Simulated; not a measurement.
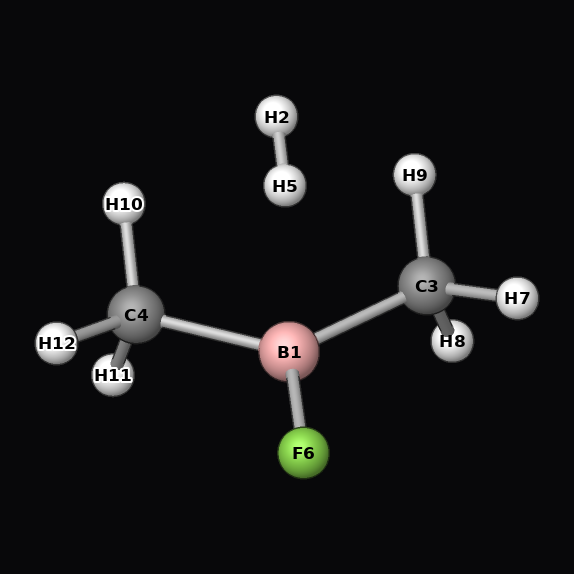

The questions are on Mulliken charges. The geometry was computed by an optimisation with PBE0-D4/def2-TZVP. No frequency run is at hand to confirm it as a minimum. Level of theory: RKS PBE0-D4/def2-TZVP.

Which atom carries the highest charge (most positive or least negative)?

Answer. B1 (0.29 e).

And the lowest?

Answer. C3, C4 (−0.45 e).

Give the Mulliken charges atom by atom.

| atom | value (e) |
| --- | --- |
| B1 | 0.29 |
| H2 | −0.01 |
| C3 | −0.45 |
| C4 | −0.45 |
| H5 | 0.01 |
| F6 | −0.24 |
| H7 | 0.14 |
| H8 | 0.14 |
| H9 | 0.14 |
| H10 | 0.14 |
| H11 | 0.14 |
| H12 | 0.14 |

Mulliken values depend strongly on the basis set and can even reverse the polarity of a bond.

Timing: the PBE0-D4/def2-TZVP run behind this (12 atoms in its input) took 26 s (wall time) on 4 threads (processor not recorded). The program was a development build.
